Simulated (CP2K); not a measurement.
# CH3AlOS (SMILES [AlH2][O]C=S) at PM6

Aim: the vertical ionisation energy of CH3AlOS at PM6, from 2 runs. 

The results are computed with CP2K 2026.2.

3 further runs of the same task are left out: 1 that didn't finish, 2 set aside as unsound or not needed.

## (1) The molecule

CH3AlOS has 7 atoms, charge 0, and is taken as a singlet. SMILES: `[AlH2][O]C=S`. Geometry: a GFN2-xTB relaxation, a rough one for these elements and not checked as a minimum. This is one conformer, not always the lowest.

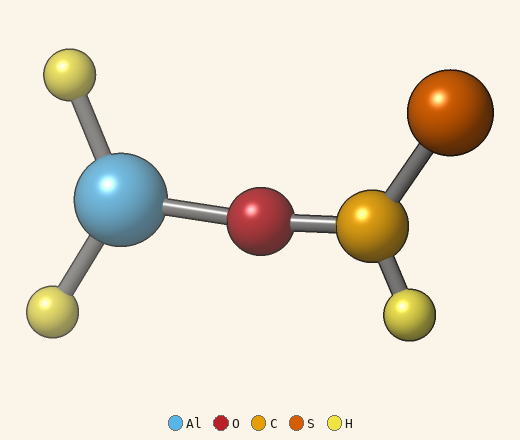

Viewed from a chosen angle; aluminium blue, oxygen red, carbon amber, sulfur orange, hydrogen yellow.

## (2) The energy at PM6

mol.inp reads:

```
&global
    project_name mol
    run_type ENERGY
    print_level MEDIUM
&end global

&force_eval
    method Quickstep
    &dft
        &qs
            method PM6
            eps_default 1.0E-10
            &se
                &coulomb
                    cutoff [angstrom] 50
                    rc_range [angstrom] 0
                &end coulomb
                &exchange
                    cutoff [angstrom] 50
                    rc_range [angstrom] 0
                &end exchange
            &end se
        &end qs
        ! no periodic images
        &poisson
            periodic NONE
            poisson_solver ANALYTIC
        &end poisson
        &scf
            scf_guess ATOMIC
            eps_scf 1.0E-06
            max_scf 80
            added_mos 8
            &diagonalization
                algorithm STANDARD
            &end diagonalization
            &mixing
                method DIRECT_P_MIXING
                alpha 0.4
            &end mixing
        &end scf
        &print
            &moments
                periodic F
                reference COM
                max_moment 1
            &end moments
            &mo ON
                energies T
                occupation_numbers T
                ndigits 6
                &each
                    qs_scf 0
                &end each
                add_last NUMERIC
            &end mo
            &hirshfeld OFF
            &end hirshfeld
        &end print
    &end dft
    &subsys
        &cell
            abc 14.5 13.3 13.3
            periodic NONE
        &end cell
        &coord
            Al     6.299895     7.596465     7.017460
            O      7.266625     6.409255     6.346030
            C      8.116745     5.492735     5.922430
            S      9.496055     5.114605     6.665880
            H      5.003945     7.879285     6.262970
            H      6.734465     8.313455     8.296120
            H      7.819215     4.986545     5.003880
        &end coord
    &end subsys
&end force_eval
```

On the command line:

```console
$ OMP_NUM_THREADS=1 cp2k.psmp mol.inp > mol.out
```

Log:

```text
CP2K| version string:                                       CP2K version 2026.2
[...]
 GLOBAL| Method name                                                        CP2K
[...]
 GLOBAL| Run type                                                         ENERGY
[...]
                             - Atoms:                                          7
[...]
                             - Spherical basis functions:                     29
[...]
 Number of electrons:                                                         22
[...]
     1 P_Mix/Diag. 0.40E+00    0.0     0.64137725       -20.0976760160 -2.01E+01
[...]
    20 DIIS/Diag.  0.26E-06    0.0     0.00000088       -24.8952589978 -5.98E-12
  *** SCF run converged in    20 steps ***
  Core-core repulsion energy [eV]:                           1084.86309999746254
  Core Hamiltonian energy [eV]:                             -1096.26185473321129
  Two-electron integral energy [eV]:                        -1332.07138812338007
  Electronic energy [eV]:                                   -1762.29754879490133
  Total energy [eV]:                                         -677.43444879743890
  Atomic reference energy [eV]:                               678.97238797256773
  Heat of formation [kcal/mol]:                                35.46572272055447
[...]
 SE_DIPOLE| Moment [Debye]          2.78106199      -1.50355611       0.54117629
 SE_DIPOLE| Derivative [a.u.]       0.00000000       0.00000000       0.00000000
 ENERGY| Total FORCE_EVAL ( QS ) energy [hartree]            -24.895258997796915
[...]
```

Run time: 1.2 s. Hardware: 1 thread of Intel Xeon Platinum 8259CL at 2.50GHz (Skylake/Cascade Lake), shared host; peak memory 0.18 GiB.

## (3) The doublet cation at the same level

molecule.inp reads:

```
&GLOBAL
  PROJECT_NAME molecule
  RUN_TYPE ENERGY
  PRINT_LEVEL MEDIUM
&END
&FORCE_EVAL
  METHOD QS
  &DFT
    CHARGE 1
    MULTIPLICITY 2
    UKS T
    ! Quickstep
    &QS
      METHOD PM6
      EPS_DEFAULT 1.0E-10
      &SE
        &COULOMB
          CUTOFF [angstrom] 50
          RC_RANGE [angstrom] 0
        &END
        &EXCHANGE
          CUTOFF [angstrom] 50
          RC_RANGE [angstrom] 0
        &END
      &END
    &END
    ! isolated system
    &POISSON
      PERIODIC NONE
      POISSON_SOLVER ANALYTIC
    &END
    ! self-consistent field
    &SCF
      SCF_GUESS ATOMIC
      EPS_SCF 1.0E-06
      MAX_SCF 80
      ADDED_MOS 4
      &DIAGONALIZATION
        ALGORITHM STANDARD
      &END
      &MIXING
        METHOD DIRECT_P_MIXING
        ALPHA 0.4
      &END
    &END
    ! extra output
    &PRINT
      &MOMENTS
        PERIODIC F
        REFERENCE COM
        MAX_MOMENT 1
      &END
      &MO ON
        ENERGIES T
        OCCUPATION_NUMBERS T
        NDIGITS 6
        &EACH
          QS_SCF 0
        &END
        ADD_LAST NUMERIC
      &END
      &HIRSHFELD OFF
      &END
    &END
  &END
  ! atoms, cell and kinds
  &SUBSYS
    &CELL
      ABC [angstrom] 14.5 13.3 13.3
      PERIODIC NONE
    &END
    &COORD
      Al     6.299895     7.596465     7.017460
      O      7.266625     6.409255     6.346030
      C      8.116745     5.492735     5.922430
      S      9.496055     5.114605     6.665880
      H      5.003945     7.879285     6.262970
      H      6.734465     8.313455     8.296120
      H      7.819215     4.986545     5.003880
    &END
  &END
&END
```

On the command line:

```console
$ OMP_NUM_THREADS=1 cp2k.psmp -i molecule.inp > molecule.out 2>&1
```

Log:

```text
CP2K| version string:                                       CP2K version 2026.2
[...]
 GLOBAL| Method name                                                        CP2K
[...]
 GLOBAL| Run type                                                         ENERGY
[...]
                             - Atoms:                                          7
[...]
                             - Spherical basis functions:                     29
[...]
 Number of electrons:                                                         11
[...]
     1 P_Mix/Diag. 0.40E+00    0.0     0.50918621       -20.4784074750 -2.05E+01
[...]
    33 DIIS/Diag.  0.14E-06    0.0     0.00000080       -24.5778215142  1.14E-13
  *** SCF run converged in    33 steps ***
  Core-core repulsion energy [eV]:                           1084.86309999746254
  Core Hamiltonian energy [eV]:                             -1059.36093373260564
  Two-electron integral energy [eV]:                        -1388.59740369207111
  Electronic energy [eV]:                                   -1753.65963557864097
  Total energy [eV]:                                         -668.79653558117855
  Atomic reference energy [eV]:                               678.97238797256773
  Heat of formation [kcal/mol]:                               234.66074939410154
[...]
 SE_DIPOLE| Moment [Debye]         -2.54859854       2.13761592       0.48158451
 SE_DIPOLE| Derivative [a.u.]       0.00000000       0.00000000       0.00000000
 ENERGY| Total FORCE_EVAL ( QS ) energy [hartree]            -24.577821514213035
[...]
```

Run time: 1.5 s. Hardware: 1 thread of Intel Xeon Platinum 8259CL at 2.50GHz (Skylake/Cascade Lake), shared host; peak memory 0.19 GiB.

## (4) What came out

Level: PM6.

| quantity | value |
| --- | --- |
| singlet CH3AlOS: total energy | -24.89526 Eh |
| singlet CH3AlOS: dipole moment | 3.21 D |
| singlet CH3AlOS: HOMO energy | -9.01 eV |
| singlet CH3AlOS: LUMO energy | -0.65 eV |
| singlet CH3AlOS: HOMO–LUMO gap | 8.36 eV |
| singlet CH3AlOS: heat of formation | 35.5 kcal/mol |
| doublet cation: total energy | -24.57782 Eh |
| doublet cation: HOMO energy (highest over α and β) | -15.19 eV |
| doublet cation: LUMO energy (lowest over α and β) | -8.25 eV |
| doublet cation: heat of formation | 234.7 kcal/mol |
| vertical ionisation energy (to the doublet cation) | 8.638 eV |

In words: The vertical ionisation energy comes to 8.64 eV (199 kcal/mol).
